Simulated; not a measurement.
# The stack of blue phosphorene under 2H-MoSSe, shifted by two thirds of the diagonal under a gate

Wanted: Fermi level and gate voltage of the stack of blue phosphorene under 2H-MoSSe, shifted by two thirds of the diagonal as it is charged.

Main program and level: unnamed code; plane-wave DFT, PBE-D3(BJ), built-in PAW, in the first sound run; inputs show where later runs differ.

**1. Set-up**

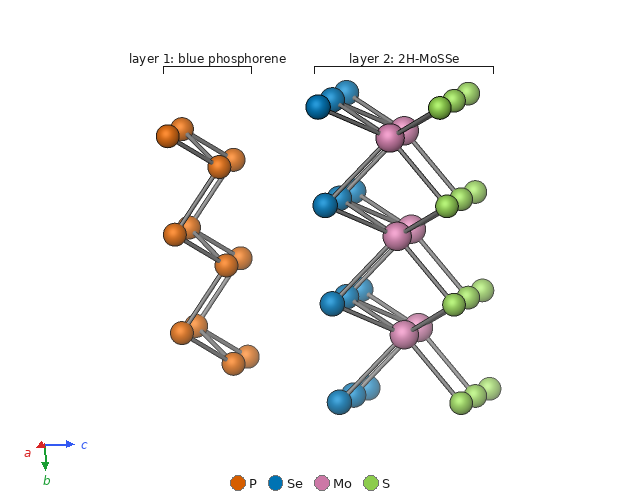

The starting structure, seen from the side, with the c axis across the page (phosphorus orange, selenium blue, molybdenum pink, sulfur green). 2×3×1 cells are drawn. Bonds to atoms that aren't drawn are left out. Some periodic images of atoms are drawn too.

The cell holds 5 atoms: 2 P, 1 Se, 1 Mo and 1 S. Cell: a = 3.265 Å, b = 3.265 Å, c = 25.783 Å, α = 90.0°, β = 90.0°, γ = 120.0°. Regions: layer 1: blue phosphorene, 2 atoms (2 P); layer 2: 2H-MoSSe, 3 atoms (1 Se, 1 Mo and 1 S). Vacuum lies along c.

As a file:

```cif
data_structure
_symmetry_space_group_name_H-M 'P 1'
_symmetry_Int_Tables_number 1
_cell_length_a 3.2650
_cell_length_b 3.2650
_cell_length_c 25.7831
_cell_angle_alpha 90.000
_cell_angle_beta 90.000
_cell_angle_gamma 120.000
_cell_volume 238.03
loop_
_atom_site_label
_atom_site_type_symbol
_atom_site_fract_x
_atom_site_fract_y
_atom_site_fract_z
_atom_site_occupancy
P1 P 0.66667 0.33333 0.34907 1
P2 P 0.33333 0.66667 0.39716 1
Se3 Se 0.00000 0.00000 0.51933 1
Mo4 Mo 0.66667 0.33333 0.58947 1
S5 S 0.00000 0.00000 0.65093 1
```

**2. Relaxing the slab**

The starting cell is a guess, so the in-plane lattice and the atoms are relaxed first, with the slab cut off from its images along the normal. The program lengthens the vector along the normal by itself, so c and the volume that it reports differ from the typed ones.

input.yaml

```yaml
crystal:
  lattice:
    - [3.265, 0.0, 0.0]
    - [-1.6325, 2.8275729434, 0.0]
    - [0.0, 0.0, 25.7830713782]
  atoms:
    - { symbol: P, position: [0.6666666667, 0.3333333333, 0.3490662485] }
    - { symbol: P, position: [0.3333333333, 0.6666666667, 0.3971598205] }
    - { symbol: Se, position: [0.0, 0.0, 0.5193330074] }
    - { symbol: Mo, position: [0.6666666667, 0.3333333333, 0.58947304] }
    - { symbol: S, position: [0.0, 0.0, 0.6509337515] }
  periodic: [true, true, false]
kpoints:
  mp_grid: { grid: [12, 12, 1] }
hamiltonian:
  xc: pbe
  dispersion: d3bj
scf:
  occupations: { method: fermi_dirac, width: 0.05 }
  convergence: { dr2_threshold: 1.0e-09 }
relax:
  f_tol: 0.004
  max_steps: 90
  cell: {}
output:
  write_potential: true
  write_density: true
  volumetric_format: npy
```

Started as:

```bash
dft run input.yaml --threads 8 --pin off --max-ram 12288MiB --backend cpu --events-out ev --progress --plain --runs-dir out
```

Numbers of over 12 decimals in the logs are rounded to 6 here.

The log of the run:

```text
Warning: crystal.periodic: the lattice vector that does not repeat stood 0.000° off the slab's normal, 25.783 Å along it as the deck builds it. The run solves the slab on a vector along the normal, 39.366 Å long, with every atom where it was (on the deck's vector they left 18.00 Å outside them, and the widest stretch free of ions among them is 3.15 Å). A fractional position that the run reports is one of the run's ce [...]
Warning: relax.cell: scf.convergence.dr2_threshold = 1e-9 eV is looser than the 1.58108952378e-10 eV advised for a relaxation that steers and ends on the stress (1e-10 eV for each atom of the cell: 5, times the square of relax.cell.stress_2d_tol = 0.05 N/m over 17.8 Å (the atoms' height at the walk's start and 5 Å past either face), 2.812e-2 GPa, over a crystal's default 0.05). What an SCF threshold leaves in a stress goes as its square root, and in the free energy as the threshold itself, and one threshold admits the most on a small cell: [figures from the program's tests cut] Set scf.convergence.dr2_threshold to 1.58108952378e-10 eV or tighter. [rest of the remark cut]
crystal.periodic: the lattice vector that does not repeat stood 0.000° off the slab's normal, 25.783 Å along it as the deck builds it. The run solves the slab on a vector along the normal, 39.366 Å long, with every atom where it was (on the deck's vector they left 18.00 Å outside them, and the widest stretch free of ions among them is 3.15 Å). A fractional position that the run reports is one of the run's cell, which [...]
Engine: dft, aarch64-unknown-linux-gnu
Pseudopotentials: kind: paw
Pseudopotential: P, paw, valence charge 5, recommended cutoff 420 eV (normal), P.paw
Pseudopotential: Se, paw, valence charge 16, recommended cutoff 420 eV (normal), Se.paw
Pseudopotential: Mo, paw, valence charge 14, recommended cutoff 420 eV (normal), Mo.paw
Pseudopotential: S, paw, valence charge 6, recommended cutoff 420 eV (normal), S.paw
Functional definition: PBE
  parameter kappa = 0.804
  parameter beta = 0.066725
  exchange = pbe_x(kappa = kappa, mu = beta*pi^2/3)
  correlation = pbe_c(beta = beta)
Crystal: 5 atoms, lattice volume = 363.429 Å³
Basis set: ecut = 420 eV, 7259 PW (Γ), exchange–correlation on 48×48×540 points (8 copies of the dense FFT grid, shifted against one another)
Bands: 28, of which v1, the nominal top of the filled ones, is band 23 counted from 1 (22 counted from 0)
Symmetry: 6 space group operations
Space group: P3m1 (ITA 156), of the structure as read, at distance tolerance 7.1e-5 Å
k-points: 19 of 144 (time reversal used)
Non-local potential: P, projectors of the file, l = 0: 2, l = 1: 2, l = 2: 2
Non-local potential: Se, projectors of the file, l = 0: 2, l = 1: 2, l = 2: 3, l = 3: 1
Non-local potential: Mo, projectors of the file, l = 0: 3, l = 1: 2, l = 2: 2, l = 3: 1
Non-local potential: S, projectors of the file, l = 0: 2, l = 1: 2, l = 2: 2
PAW form: soft (Blöchl's): semilocal exchange-correlation on the pseudo side does not see the compensation charge
PAW one-centre angular grid: P, 110 points (default); XC on 64 Gauss nodes
PAW one-centre angular grid: Se, 590 points (default); XC on 64 Gauss nodes
PAW one-centre angular grid: Mo, 590 points (default); XC on 64 Gauss nodes
PAW one-centre angular grid: S, 110 points (default); XC on 64 Gauss nodes
Initial density: superposition of atomic densities (neutral atoms: chi_scale 0, normalization atom), corrected by the library's trained network
Initial wavefunctions: pseudopotential atomic-orbital guess
Functional: x = pbe(κ = 0.804, μ = 0.219515), c = pbe(β = 0.066725)
SCF iter   1: F=—  HF=-12842.283802 eV  |F-HF|=—  |Δ(HF+E_count)|=         —  Δρ=2.51e-3  dr2=3.38e-2  ethr=1.77e-3  ⟨swp⟩=14.5  Hψ=4161  notcnv=0
preconditioner: auto → Resta (q_TF=auto, 1.933 Å⁻¹)  ε∞=2.8  [insulator: Δε(μ)=0.921 eV  Ē_g=7.738 eV  σ=0.050 eV  W_gap=1.00  n_scr=24 (ndim 8)  ℏωp=10.3 eV  f_vac=0.706  D(μ)=0.00/eV (n_scr^D=0)  ε∞_Penn≈2.8  vacuum switching on, ρ_ref=4.3e-3 e/Å³]
SCF iter   2: F=—  HF=-12842.290953 eV  |F-HF|=—  |Δ(HF+E_count)|=   7.15e-3  Δρ=2.01e-3  dr2=6.98e-2  ethr=7.35e-5  ⟨swp⟩=3.8  Hψ=1392  notcnv=0  defer=4
SCF iter   3: F=—  HF=-12842.287050 eV  |F-HF|=—  |Δ(HF+E_count)|=   3.90e-3  Δρ=1.10e-3  dr2=1.08e-2  ethr=7.35e-5  ⟨swp⟩=2.7  Hψ=831  notcnv=0  defer=4
SCF iter   4: F=—  HF=-12842.287795 eV  |F-HF|=—  |Δ(HF+E_count)|=   7.45e-4  Δρ=5.24e-4  dr2=3.20e-3  ethr=2.35e-5  ⟨swp⟩=2.1  Hψ=810  notcnv=0  defer=3
SCF iter   5: F=—  HF=-12842.287735 eV  |F-HF|=—  |Δ(HF+E_count)|=   5.98e-5  Δρ=1.46e-4  dr2=1.22e-4  ethr=6.95e-6  ⟨swp⟩=2.9  Hψ=803  notcnv=0  defer=3
SCF iter   6: F=—  HF=-12842.287770 eV  |F-HF|=—  |Δ(HF+E_count)|=   3.50e-5  Δρ=9.13e-5  dr2=4.21e-5  ethr=2.64e-7  ⟨swp⟩=3.2  Hψ=1114  notcnv=0  defer=3
SCF iter   7: F=—  HF=-12842.287777 eV  |F-HF|=—  |Δ(HF+E_count)|=   6.40e-6  Δρ=3.55e-5  dr2=7.30e-6  ethr=9.14e-8  ⟨swp⟩=3.3  Hψ=994  notcnv=0  defer=3
SCF iter   8: F=—  HF=-12842.287780 eV  |F-HF|=—  |Δ(HF+E_count)|=   3.46e-6  Δρ=9.17e-6  dr2=3.12e-7  ethr=1.59e-8  ⟨swp⟩=3.3  Hψ=1038  notcnv=0  defer=3
SCF iter   9: F=—  HF=-12842.287696 eV  |F-HF|=—  |Δ(HF+E_count)|=   8.38e-5  Δρ=3.38e-6  dr2=6.83e-8  ethr=6.79e-10  ⟨swp⟩=3.1  Hψ=1106  notcnv=0  defer=3
SCF iter  10: F=—  HF=-12842.287696 eV  |F-HF|=—  |Δ(HF+E_count)|=   4.85e-8  Δρ=7.33e-7  dr2=5.56e-9  ethr=1.48e-10  ⟨swp⟩=3.1  Hψ=1060  notcnv=0  defer=3
SCF iter  11: F=-12842.287696 eV  HF=-12842.287696 eV  |F-HF|=1.25e-9  |Δ(HF+E_count)|=   5.54e-9  Δρ=1.73e-7  dr2=1.24e-10  ethr=2.17e-12  ⟨swp⟩=12.6  Hψ=4466  notcnv=0
SCF 1 converged in 11 iterations: F = -12842.287696 eV  dr2 = 1.24e-10
  greatest PAW one-centre occupation: 1.000 electrons in one spin orbital (limit 2), on the Se atom at site 2 (counted from 0), in its partial waves of l = 2
relax step   1: F+E_penalty+E_count = -12842.28769626 eV  Δ(F+E_penalty+E_count) = +0.000e0 eV  max|allowed force component| = 1.600e0 eV/Å  Δτ_max = 0.0000 Å  P = -4.876 N/m  Ω = 363.429 Å³  fix = [c, alpha, beta]  reactions: c -0.000 N/m  (11 SCF iters, accepted)
Crystal: 5 atoms, lattice volume = 358.862 Å³
Basis set: ecut = 420 eV, 7175 PW (Γ), exchange–correlation on 48×48×540 points (8 copies of the dense FFT grid, shifted against one another)
Initial density: handed on by an earlier stage of this run
Initial wavefunctions: those handed on with the density
iter 1 solved again at ethr=4.78e-4 eV; its pass at ethr=3.10e-3 eV (dr2=2.20e-1 eV) is discarded
[...]
SCF iter   8: F=—  HF=-12842.432512 eV  |F-HF|=—  |Δ(HF+E_count)|=   5.35e-5  Δρ=1.91e-5  dr2=1.31e-6  ethr=2.29e-8  ⟨swp⟩=2.9  Hψ=1114  notcnv=0  defer=3
SCF iter   9: F=—  HF=-12842.432430 eV  |F-HF|=—  |Δ(HF+E_count)|=   8.15e-5  Δρ=5.81e-6  dr2=2.14e-7  ethr=2.84e-9  ⟨swp⟩=3.5  Hψ=1183  notcnv=0  defer=3
SCF iter  10: F=—  HF=-12842.432430 eV  |F-HF|=—  |Δ(HF+E_count)|=   6.22e-8  Δρ=1.64e-6  dr2=1.40e-8  ethr=4.66e-10  ⟨swp⟩=2.8  Hψ=1072  notcnv=0  defer=3
SCF iter  11: F=-12842.432430 eV  HF=-12842.432430 eV  |F-HF|=1.06e-9  |Δ(HF+E_count)|=   1.33e-8  Δρ=2.68e-7  dr2=4.73e-10  ethr=2.17e-12  ⟨swp⟩=10.9  Hψ=5110  notcnv=0
SCF 3 converged in 11 iterations: F = -12842.432430 eV  dr2 = 4.73e-10
relax step   3: F+E_penalty+E_count = -12842.43243038 eV  Δ(F+E_penalty+E_count) = -1.447e-1 eV  max|allowed force component| = 3.753e-1 eV/Å  Δτ_max = 0.0967 Å  P = -0.449 N/m  Ω = 355.616 Å³  energy of the carried Pulay correction = +2.548e-4 eV  fix = [c, alpha, beta]  reactions: c -0.000 N/m  (11 SCF iters, accepted)
[...]
relax step   4: F+E_penalty+E_count = -12842.43570784 eV  Δ(F+E_penalty+E_count) = -3.277e-3 eV  max|allowed force component| = 2.038e-1 eV/Å  Δτ_max = 0.0967 Å  P = -0.237 N/m  Ω = 357.951 Å³  energy of the carried Pulay correction = +1.780e-4 eV  fix = [c, alpha, beta]  reactions: c -0.000 N/m  (11 SCF iters, accepted)
[...]
relax step   5: F+E_penalty+E_count = -12842.44005265 eV  Δ(F+E_penalty+E_count) = -4.345e-3 eV  max|allowed force component| = 5.858e-2 eV/Å  Δτ_max = 0.0241 Å  P = -0.122 N/m  Ω = 356.619 Å³  energy of the carried Pulay correction = +2.217e-4 eV  fix = [c, alpha, beta]  reactions: c -0.000 N/m  (10 SCF iters, accepted)
[...]
relax step   6: F+E_penalty+E_count = -12842.44057849 eV  Δ(F+E_penalty+E_count) = -5.258e-4 eV  max|allowed force component| = 9.376e-3 eV/Å  Δτ_max = 0.0481 Å  P = +0.053 N/m  Ω = 356.224 Å³  energy of the carried Pulay correction = +2.347e-4 eV  fix = [c, alpha, beta]  reactions: c +0.000 N/m  (11 SCF iters, accepted)
[...]
relax step   7: F+E_penalty+E_count = -12842.44068603 eV  Δ(F+E_penalty+E_count) = -1.075e-4 eV  max|allowed force component| = 3.678e-3 eV/Å  Δτ_max = 0.0171 Å  P = -0.010 N/m  Ω = 356.215 Å³  energy of the carried Pulay correction = +2.350e-4 eV  fix = [c, alpha, beta]  reactions: c -0.000 N/m  (11 SCF iters, accepted)
Initial wavefunctions: pseudopotential atomic-orbital guess (no wavefunctions were taken with the density)
iter 1 solved again at ethr=2.30e-7 eV; its pass at ethr=3.10e-3 eV (dr2=1.06e-4 eV) is discarded
SCF iter   1: F=—  HF=-12842.440576 eV  |F-HF|=—  |Δ(HF+E_count)|=         —  Δρ=1.20e-5  dr2=7.63e-8  ethr=2.30e-7  ⟨swp⟩=6.2  Hψ=6715  notcnv=0
eigensolver tolerance schedule: the retry pair's looser diagonalisation over-reported the residual by 1387.42 of it (diagonalisation noise at 0.11 of the residual, at the tolerance the schedule requests for it); recorded, not acted on — ethr = c·dr2/N_el stays at c = 1.0e-1
preconditioner: auto → Resta (q_TF=auto, 1.940 Å⁻¹)  ε∞=2.7  [insulator: Δε(μ)=0.965 eV  Ē_g=8.000 eV  σ=0.050 eV  W_gap=1.00  n_scr=24 (ndim 8)  ℏωp=10.4 eV  f_vac=0.708  D(μ)=0.00/eV (n_scr^D=0)  ε∞_Penn≈2.7  vacuum switching on, ρ_ref=4.6e-3 e/Å³]
SCF iter   2: F=—  HF=-12842.440457 eV  |F-HF|=—  |Δ(HF+E_count)|=   1.19e-4  Δρ=6.04e-6  dr2=2.20e-8  ethr=1.66e-10  ⟨swp⟩=4.8  Hψ=1756  notcnv=0
SCF iter   3: F=—  HF=-12842.440457 eV  |F-HF|=—  |Δ(HF+E_count)|=   3.51e-8  Δρ=2.01e-6  dr2=3.32e-8  ethr=4.78e-11  ⟨swp⟩=3.0  Hψ=1093  notcnv=0
SCF iter   4: F=—  HF=-12842.440457 eV  |F-HF|=—  |Δ(HF+E_count)|=  7.64e-11  Δρ=1.01e-6  dr2=1.16e-8  ethr=4.78e-11  ⟨swp⟩=2.9  Hψ=849  notcnv=0
SCF iter   5: F=—  HF=-12842.440457 eV  |F-HF|=—  |Δ(HF+E_count)|=  4.20e-10  Δρ=4.35e-7  dr2=1.04e-9  ethr=2.53e-11  ⟨swp⟩=1.9  Hψ=715  notcnv=0
SCF iter   6: F=-12842.440457 eV  HF=-12842.440457 eV  |F-HF|=2.18e-10  |Δ(HF+E_count)|=  2.18e-10  Δρ=1.65e-7  dr2=6.88e-11  ethr=2.17e-12  ⟨swp⟩=14.1  Hψ=4329  notcnv=0
SCF 8 converged in 6 iterations: F = -12842.440457 eV  dr2 = 6.88e-11
relax step   8: F+E_penalty+E_count = -12842.44045725 eV  Δ(F+E_penalty+E_count) = +2.288e-4 eV  max|allowed force component| = 3.636e-3 eV/Å  Δτ_max = 0.0000 Å  P = -0.012 N/m  Ω = 356.215 Å³  fix = [c, alpha, beta]  reactions: c -0.000 N/m  stress off target by 1.21e-2 N/m on what of the cell is left free  SCF on the basis re-selected at this cell (its energy is not comparable with the rows above)  (6 SCF iters)
basis re-selected at this cell: Δ(F+E_penalty+E_count) = +2.288e-4 eV, ΔP = -0.002 N/m vs the last step (what re-selecting the basis moved, of the pressure what is left beyond the Pulay correction that the steps carried, after the strain that the cell walked since its last selection, with what the two solves' SCF thresholds leave and, on support functions, any second-order correction that the steps lacked; it is no m [...]
SCF converged after 6 iterations
Free energy (F): -12842.440457 eV
Harris-Foulkes:  -12842.440457 eV  (|F-HF|=2.18e-10)
Internal energy: -12842.440452 eV  (E = F + TS)
E sigma→0 (E₀):  -12842.440455 eV
Entropy (-TS):   -0.000005 eV (-0.001 meV/atom)
Fermi energy:    -5.094529 eV
--- Per-component energies (eV) ---
  E_band       = -1216.249381
  E_kinetic    = 807.719087
  E_local      = -155463.810963  (includes V_loc(G=0)·N_el)
  E_nonlocal   = -356.334892
  E_hartree    = 77138.811935
  E_xc         = -508.104812
  E_vxc        = -536.586658  (∫ρ·V_xc dr)
  E_paw        = -6851.457008  (= ΣΔE_a)
  E_vpaw       = 55.139628  (= ΣTr[D̂ρ^β])
  E_aug_tail   = -0.000554  (compensation charges beyond the density's cutoff)
  E_ewald      = 72392.440682
  E_disp       = -1.703928  (pairwise vdW)
  E_smearing   = -0.000005  (= −TS)
  E_closure    = -0.000000  (closes the sum)
  Σ components = -12842.440457   (vs F -12842.440457, Δ=0.00e0)
--- Forces (eV/Å), atoms counted from 1 ---
  atom   1  P      0.00000000     0.00000000     0.00178950
  atom   2  P      0.00000000    -0.00000000    -0.00123846
  atom   3  Se     0.00000000    -0.00000000     0.00215841
  atom   4  Mo     0.00000000    -0.00000000     0.00092696
  atom   5  S      0.00000000    -0.00000000    -0.00363620
  max |Σ_I F_I| component: 2.22e-7 eV/Å
--- 2D stress c σ (N/m, compression-positive) ---
       -0.012059      -0.000000      -0.000000
       -0.000000      -0.012059       0.000000
       -0.000000       0.000000      -0.000000
  P = ½ c Tr σ = -0.0121 N/m
--- Band table (eV; the first three rows and the last of 19) ---
  k-point 0: bands = [... 19 lower, -6.5164, -6.5164, -6.4380, -5.5535, -2.8149, -2.8149, -2.5544, -2.5544, ... 1 higher]
  k-point 1: bands = [... 19 lower, -6.9832, -6.7805, -6.2555, -5.6135, -2.9934, -2.8625, -2.7635, -2.7227, ... 1 higher]
  k-point 2: bands = [... 19 lower, -7.2247, -7.2139, -6.2005, -5.8701, -3.5048, -3.3842, -3.0572, -2.9829, ... 1 higher]
  k-point 18: bands = [... 19 lower, -8.3474, -8.2742, -7.8406, -5.6572, -4.4802, -4.0501, -2.8724, -2.2808, ... 1 higher]
  the weakly bound empty levels are not read free of the cell's end (no_gap_told)
--- Relaxed structure (7 steps of the walk, 6 accepted, 1 SCFs on fresh bases) ---
  F+E_penalty+E_count = -12842.44045725 eV   max|allowed force component| = 3.636e-3 eV/Å   (the final SCF, on the basis selected at the relaxed cell)
  cell:  # Å, volume = 356.2151 Å³
    - [3.232432, 0, 0]
    - [-1.616216, 2.799368, 0]
    - [0, 0, 39.366142753216]
  atoms:
    - { symbol: P, position: [0.666667, 0.333333, 0.229233] }
    - { symbol: P, position: [0.333333, 0.666667, 0.260933] }
    - { symbol: Se, position: [-2.2884717327878947e-17, -1.480297366145334e-17, 0.341933] }
    - { symbol: Mo, position: [0.666667, 0.333333, 0.385173] }
    - { symbol: S, position: [-2.471528769352142e-17, -1.4802973661453336e-17, 0.424023] }
```

Wall time 30 s (8 threads of Arm Neoverse V1, shared host); peak memory 0.99 GiB.

Step by step:

| step | energy less that of the first step (eV) | largest force component (eV/Å) | volume (Å³) |
| --- | --- | --- | --- |
| 1 | 0.0000 | 1.5997 | 363.43 |
| 2 | 0.1270 | 3.2455 | 358.86 |
| 3 | -0.1447 | 0.3753 | 355.62 |
| 4 | -0.1480 | 0.2038 | 357.95 |
| 5 | -0.1524 | 0.0586 | 356.62 |
| 6 | -0.1529 | 0.0094 | 356.22 |
| 7 | -0.1530 | 0.0037 | 356.22 |
| 8* | -0.1528 | 0.0036 | 356.22 |

Relaxation steps marked * repeat the geometry before them on a plane-wave basis chosen anew for their cell, so energy and pressure can jump there. Relaxation step 2 was tried and not accepted.

The run keeps the 6 symmetry operations that it works with, so distortions that break them were not tested.

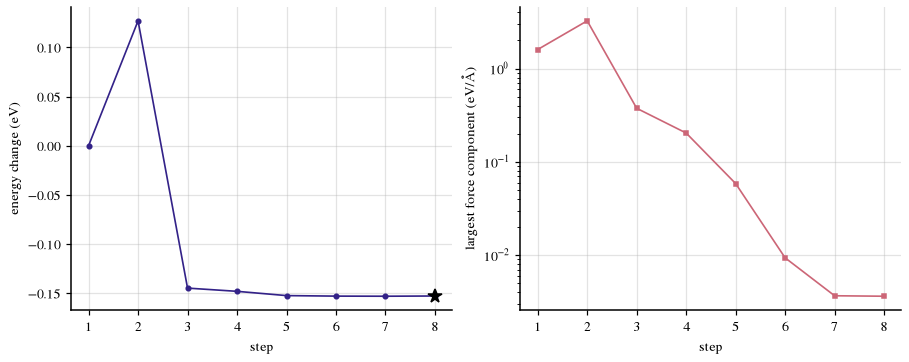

Energy and largest force along the relaxation. Stars mark steps on a basis chosen anew.

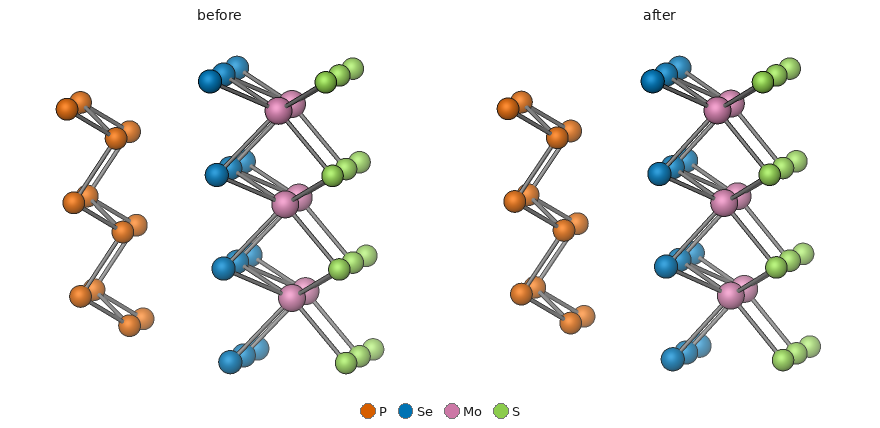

Before and after, at one scale. Bonds to atoms that aren't drawn are left out.

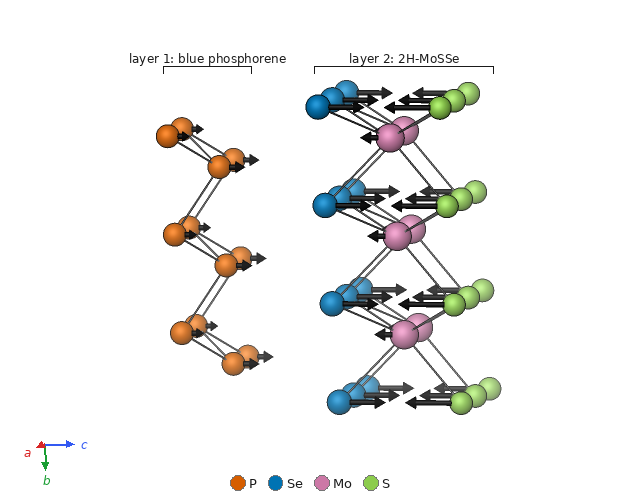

Displacements in the relaxation, exaggerated, measured against the changing cell; the longest in the cell stands for 0.09 Å. Bonds to atoms that aren't drawn are left out. 2×3×1 cells are drawn. Some periodic images of atoms are drawn too.

| cell as run | before | after | change |
| --- | --- | --- | --- |
| a (Å) | 3.265 | 3.232 | -1.0 % |
| b (Å) | 3.265 | 3.232 | -1.0 % |

The atoms that moved most (Å, along periodic axes as changes of fractional coordinates times the final cell, across vacuum about the mean position):

| atom | dx | dy | dz | length |
| --- | --- | --- | --- | --- |
| S5 | 0.000 | 0.000 | -0.091 | 0.091 |
| Se3 | 0.000 | 0.000 | 0.071 | 0.071 |
| Mo4 | 0.000 | 0.000 | -0.036 | 0.036 |
| P2 | 0.000 | 0.000 | 0.032 | 0.032 |
| P1 | 0.000 | 0.000 | 0.024 | 0.024 |

The relaxed structure:

```cif
data_structure
_symmetry_space_group_name_H-M 'P 1'
_symmetry_Int_Tables_number 1
_cell_length_a 3.2324
_cell_length_b 3.2324
_cell_length_c 39.3661
_cell_angle_alpha 90.000
_cell_angle_beta 90.000
_cell_angle_gamma 120.000
_cell_volume 356.22
loop_
_atom_site_label
_atom_site_type_symbol
_atom_site_fract_x
_atom_site_fract_y
_atom_site_fract_z
_atom_site_occupancy
P1 P 0.66667 0.33333 0.22923 1
P2 P 0.33333 0.66667 0.26093 1
Se3 Se 0.00000 0.00000 0.34193 1
Mo4 Mo 0.66667 0.33333 0.38517 1
S5 S 0.00000 0.00000 0.42402 1
```

The lattice constant a goes from 3.265 to 3.232 Å.

(Part 1 of 4 ends here.)

[Logs are printed without paths, hosts, clocks, repeated set-up lines and the standing remarks that a program may print on its own settings, such as how far it seeks lower states.]

[Hosts, paths, dates, database ids (printed as entryN), source tags and the programs' standing remarks are cut or masked in the printed files.]

[Maps of the electrostatic potential energy from the program leave out the sawtooth potential of an applied field or a dipole correction, so their vacuum need not be flat; planar profiles and work functions include it.]
